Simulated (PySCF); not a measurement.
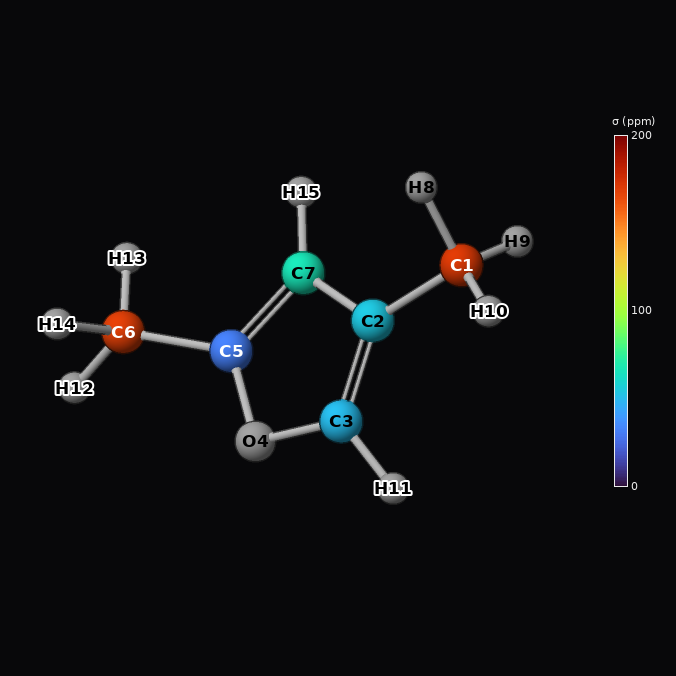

Atoms are coloured by their isotropic NMR shieldings (C only, the others grey). Geometry: a frame of a GFN2-xTB molecular-dynamics simulation, not a minimum. Level of theory: GIAO PBE0/pcSseg-1 NMR shielding, non-relativistic, gas phase (PySCF 2.14.0).

> Which C atom is the most shielded (lowest chemical shift)?

C1 (170.6 ppm).

> Which C atom is the least shielded (highest chemical shift)?

C5 (31.4 ppm).

> How wide is the range of C shifts?

139.2 ppm.

List the isotropic NMR shieldings of the C atoms.

```
atom  σ (ppm)
  C1    170.6
  C2     54.6
  C3     50.5
  C5     31.4
  C6    168.5
  C7     67.1
```

Cost: the PBE0/pcSseg-1 NMR shielding run behind this (15 atoms in its input) needed 49 s (wall time) on one thread (processor not recorded).
